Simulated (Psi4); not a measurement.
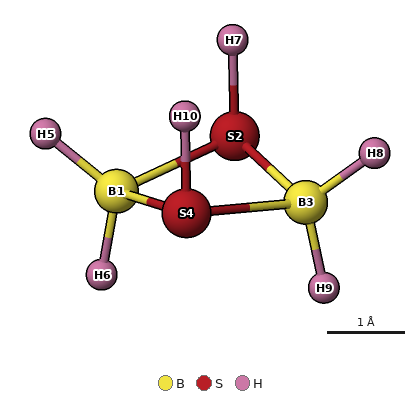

Figure 1. The structure (ball-and-stick view, seen at a tilt; atoms are numbered from 1 in the order of the input). Bond lengths as drawn: B–H 1.20 Å, B–S 1.96 Å and H–S 1.35 Å.

## Run report: B$_{2}$H$_{6}$S$_{2}$, single-point calculation

The run: single-point calculation of B$_{2}$H$_{6}$S$_{2}$, SMILES [BH2-]1[SH+][BH2-][SH+]1. Method and program: r2SCAN/6-31G*, RKS (Psi4 1.11).

The geometry comes from this level: PBE0-D4/def2-TZVP.

Input file (calc.in)
```
memory 1.6 GB

molecule molecule1 {
  B     -0.594400     1.014400    -0.540900
  S     -0.927100    -0.914200    -0.668800
  B      0.179400    -0.879400     0.950000
  S      0.947400     0.902700     0.665900
  H     -0.355500     1.537600    -1.588800
  H     -1.492600     1.459100     0.115100
  H      0.031400    -1.224600    -1.560700
  H      0.990400    -1.755900     1.004200
  H     -0.583700    -0.765100     1.866200
  H      1.887500     0.574300    -0.239100
  symmetry c1
}

set {
  basis     6-31G*
  reference rks
  scf_type  df
  guess     modhuckel
}

e, wfn = energy("r2scan", return_wfn=True)
print_variables()
```

Hardware: 1 thread of Intel Xeon (Granite Rapids), 128 GiB of memory available, shared host.

Run as:
```bash
psi4 calc.in calc.out -n 1
```

What the program printed
```
Psi4 1.11 release

   => Loading Basis Set <=

    Name: 6-31G*
    Role: ORBITAL
    Keyword: BASIS

         ---------------------------------------------------------
                                   SCF
                              RKS Reference
                        1 Threads,   1525 MiB Core
         ---------------------------------------------------------

  ==> Geometry <==

    Molecular point group: c1
    Full point group: C1

    Geometry (in Angstrom), charge = 0, multiplicity = 1:

       Center              X                  Y                   Z               Mass
    ------------   -----------------  -----------------  -----------------  -----------------
         B           -0.557027939176     1.004155307092    -0.584427295534    11.009305360000
         S           -0.889727939176    -0.924444692908    -0.712327295534    31.972071174400
         B            0.216772060824    -0.889644692908     0.906472704466    11.009305360000
         S            0.984772060824     0.892455307092     0.622372704466    31.972071174400
         H           -0.318127939176     1.527355307092    -1.632327295534     1.007825032230
         H           -1.455227939176     1.448855307092     0.071572704466     1.007825032230
         H            0.068772060824    -1.234844692908    -1.604227295534     1.007825032230
         H            1.027772060824    -1.766144692908     0.960672704466     1.007825032230
         H           -0.546327939176    -0.775344692908     1.822672704466     1.007825032230
         H            1.924872060824     0.564055307092    -0.282627295534     1.007825032230

  Running in c1 symmetry.

  Rotational constants: A =      0.28259  B =      0.11103  C =      0.08818 [cm^-1]
  Rotational constants: A =   8471.73501  B =   3328.64867  C =   2643.70891 [MHz]
  Nuclear repulsion =  200.368203927520568

  Charge       = 0
  Multiplicity = 1
  Electrons    = 48
  Nalpha       = 24
  Nbeta        = 24

  ==> Algorithm <==

  SCF Algorithm Type is DF.
  DIIS enabled.
  MOM disabled.
  Fractional occupation disabled.
  Guess Type is MODHUCKEL.
  Energy threshold   = 1.00e-06
  Density threshold  = 1.00e-06
  Integral threshold = 1.00e-12

  ==> Primary Basis <==

  Basis Set: 6-31G*
    Blend: 6-31G*
    Number of shells: 40
    Number of basis functions: 80
    Number of Cartesian functions: 80
    Spherical Harmonics?: false
    Max angular momentum: 2

  ==> DFT Potential <==

   => LibXC <=

    Version 7.1.2

   => Composite Functional: R2SCAN <=

    r2SCAN Meta-GGA XC Functional  (0.1021/acs.jpclett.0c02405)

    Deriv               =              1
    GGA                 =           TRUE
    Meta                =           TRUE

    Exchange Hybrid     =          FALSE
    MP2 Hybrid          =          FALSE

   => Exchange Functionals <=

    1.0000   XC_MGGA_X_R2SCAN

   => Correlation Functionals <=

    1.0000   XC_MGGA_C_R2SCAN

   => LibXC Density Thresholds  <==

    XC_MGGA_C_R2SCAN:  1.00E-15
    XC_MGGA_X_R2SCAN:  1.00E-11

   => Molecular Quadrature <=

    Radial Scheme          =       TREUTLER
    Pruning Scheme         =           NONE
    Nuclear Scheme         =       TREUTLER

    Blocking Scheme        =         OCTREE
    BS radius alpha        =              1
    Pruning alpha          =              1
    Radial Points          =             75
    Spherical Points       =            302
    Total Points           =         211807
    Total Blocks           =           1648
    Max Points             =            256
    Max Functions          =             79
    Weights Tolerance      =       1.00E-15

   => Loading Basis Set <=

    Name: (6-31G* AUX)
    Role: JKFIT
    Keyword: DF_BASIS_SCF

  ==> Integral Setup <==

  DFHelper Memory: AOs need 0.031 GiB; user supplied 0.059 GiB.
  SCF_SUBTYPE=INCORE selected. In-core MEM_DF algorithm will be used.
  Using in-core AOs.

  ==> MemDFJK: Density-Fitted J/K Matrices <==

    J tasked:                   Yes
    K tasked:                    No
    wK tasked:                   No
    Memory [MiB]:                60
    Algorithm:                 Core
    Schwarz Cutoff:           1E-12
    Mask sparsity (%):       0.6563
    Fitting Condition:        1E-10

   => Auxiliary Basis Set <=

  Basis Set: (6-31G* AUX)
    Blend: CC-PVDZ-JKFIT
    Number of shells: 174
    Number of basis functions: 572
    Number of Cartesian functions: 572
    Spherical Harmonics?: false
    Max angular momentum: 3

  Cached 100.0% of DFT collocation blocks in 1.058 [GiB].

  Minimum eigenvalue in the overlap matrix is 2.9436843238E-03.
  Reciprocal condition number of the overlap matrix is 4.2168787011E-04.
    Using symmetric orthogonalization.

  ==> Pre-Iterations <==

   -------------------------------------------------------
    Irrep   Nso     Nmo     Nalpha   Nbeta   Ndocc  Nsocc
   -------------------------------------------------------
     A         80      80      24      24      24       0
   -------------------------------------------------------
    Total      80      80      24      24      24       0
   -------------------------------------------------------

  ==> Iterations <==

                           Total Energy        Delta E     RMS |[F,P]|

   @DF-RKS iter   1:  -848.51073565183833   -8.48511e+02   2.25865e-02 ADIIS/DIIS
   @DF-RKS iter   2:  -848.83972696956084   -3.28991e-01   1.35921e-02 ADIIS/DIIS
   @DF-RKS iter   3:  -849.33446863910115   -4.94742e-01   7.77704e-03 ADIIS/DIIS
   @DF-RKS iter   4:  -849.58142600309964   -2.46957e-01   1.46993e-03 ADIIS/DIIS
   @DF-RKS iter   5:  -849.58998511322329   -8.55911e-03   4.34679e-04 ADIIS/DIIS
   @DF-RKS iter   6:  -849.59081728962360   -8.32176e-04   9.15283e-05 DIIS
   @DF-RKS iter   7:  -849.59085320428346   -3.59147e-05   2.49140e-05 DIIS
   @DF-RKS iter   8:  -849.59085576692553   -2.56264e-06   4.80006e-06 DIIS
   @DF-RKS iter   9:  -849.59085585560024   -8.86747e-08   3.75535e-07 DIIS
  Energy and wave function converged.

  ==> Post-Iterations <==

   Electrons on quadrature grid:
      Ntotal   =   48.0000036547 ; deviation = 3.655e-06

    Orbital Energies [Eh]
    ---------------------

    Doubly Occupied:

       1A    -88.584880     2A    -88.584872     3A     -7.889603
       4A     -7.889596     5A     -6.641262     6A     -6.641256
       7A     -5.835814     8A     -5.835799     9A     -5.830652
      10A     -5.830640    11A     -5.829438    12A     -5.829415
      13A     -0.775509    14A     -0.716055    15A     -0.505074
      16A     -0.489195    17A     -0.414421    18A     -0.394948
      19A     -0.359956    20A     -0.343986    21A     -0.308781
      22A     -0.295737    23A     -0.269582    24A     -0.268057

    Virtual:

      25A     -0.015405    26A     -0.010936    27A      0.007416
      28A      0.034203    29A      0.062599    30A      0.075707
      31A      0.113562    32A      0.160253    33A      0.164109
      34A      0.216403    35A      0.301209    36A      0.314770
      37A      0.337490    38A      0.348466    39A      0.351738
      40A      0.390149    41A      0.395481    42A      0.405339
      43A      0.431566    44A      0.468562    45A      0.474514
      46A      0.548951    47A      0.635922    48A      0.642731
      49A      0.668543    50A      0.675940    51A      0.679289
      52A      0.707259    53A      0.763939    54A      0.780550
      55A      0.838677    56A      0.901305    57A      0.908806
      58A      0.912013    59A      0.916837    60A      0.937439
      61A      0.968085    62A      1.016963    63A      1.116588
      64A      1.125102    65A      1.128277    66A      1.274490
      67A      1.306758    68A      1.386300    69A      1.452098
      70A      1.512916    71A      1.741164    72A      1.770875
      73A      1.780603    74A      1.789789    75A      1.801224
      76A      1.850617    77A      3.581429    78A      3.590659
      79A      4.014143    80A      4.072531

    Final Occupation by Irrep:
              A
    DOCC [    24 ]
    NA   [    24 ]
    NB   [    24 ]

  @DF-RKS Final Energy:  -849.59085585560024

   => Energetics <=

    Nuclear Repulsion Energy =            200.3682039275205682
    One-Electron Energy =               -1567.8386532748936588
    Two-Electron Energy =                 579.5564169038868840
    DFT Exchange-Correlation Energy =     -61.6768234121140679
    Empirical Dispersion Energy =           0.0000000000000000
    VV10 Nonlocal Energy =                  0.0000000000000000
    Total Energy =                       -849.5908558556002390

Computation Completed

Properties will be evaluated at   0.000000,   0.000000,   0.000000 [a0]

Properties computed using the SCF density matrix

 Multipole Moments:

 ------------------------------------------------------------------------------------
     Multipole            Electronic (a.u.)      Nuclear  (a.u.)        Total (a.u.)
 ------------------------------------------------------------------------------------

 L = 1.  Multiply by 2.5417464519 to convert [e a0] to [Debye]
 Dipole X            :         -0.3365550            0.9848476            0.6482926
 Dipole Y            :          0.1132603           -0.3313545           -0.2180943
 Dipole Z            :          0.3187301           -0.9322211           -0.6134910
 Magnitude           :                                                    0.9188143

 ------------------------------------------------------------------------------------

	total time  =         10 seconds =       0.17 minutes

  Variable Map:
  ----------------------------------------------------------------------------
  "CURRENT ENERGY"              =>    -849.590855855600
  "CURRENT REFERENCE ENERGY"    =>    -849.590855855600
  "DD SOLVATION ENERGY"         =>       0.000000000000
  "DFT FUNCTIONAL TOTAL ENERGY" =>    -849.590855855600
  "DFT TOTAL ENERGY"            =>    -849.590855855600
  "DFT VV10 ENERGY"             =>       0.000000000000
  "DFT XC ENERGY"               =>     -61.676823412114
  "GRID ELECTRONS ALPHA"        =>      24.000001827327
  "GRID ELECTRONS BETA"         =>      24.000001827327
  "GRID ELECTRONS TOTAL"        =>      48.000003654653
  "NUCLEAR REPULSION ENERGY"    =>     200.368203927521
  "ONE-ELECTRON ENERGY"         =>   -1567.838653274894
  "PCM POLARIZATION ENERGY"     =>       0.000000000000
  "PE ENERGY"                   =>       0.000000000000
  "SCF ITERATION ENERGY"        =>    -849.590855855600
  "SCF ITERATIONS"              =>       9.000000000000
  "SCF TOTAL ENERGY"            =>    -849.590855855600
  "TWO-ELECTRON ENERGY"         =>     579.556416903887
  "XC GRID RADIAL POINTS"       =>      75.000000000000
  "XC GRID SPHERICAL POINTS"    =>     302.000000000000
  "XC GRID TOTAL POINTS"        =>  211807.000000000000

  Array Variable Map:
  ----------------------------------------------------------------------------
  "CURRENT DIPOLE"              =>       0.648292640533 ... -0.613491031582 1 by 3
  "SCF DIPOLE"                  =>       0.648292640533 ... -0.613491031582 1 by 3
  "SCF TOTAL ENERGIES"          =>    -848.510735651838 ... -849.590855855600 1 by 9

    Psi4 run time: 0:00:09.74
```

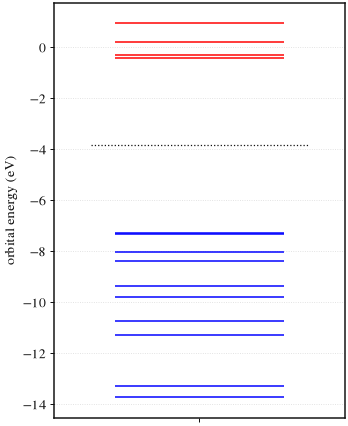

Figure 2. Orbital energies near the frontier; the dotted line parts filled from empty levels, and levels within 0.02 eV of each other stand side by side. Highest filled −7.29 eV, lowest empty −0.42 eV, 6.87 eV apart.

Key numbers

```json
{"quantity": "outcome", "value": "converged"}
{"quantity": "total energy", "value": "−849.590856 hartree"}
{"quantity": "basis functions", "value": "80"}
{"quantity": "HOMO", "value": "−7.29 eV"}
{"quantity": "LUMO", "value": "−0.42 eV"}
{"quantity": "dipole moment", "value": "2.34 D"}
{"quantity": "wall time", "value": "11 s"}
{"quantity": "peak memory", "value": "1.3 GiB"}
```
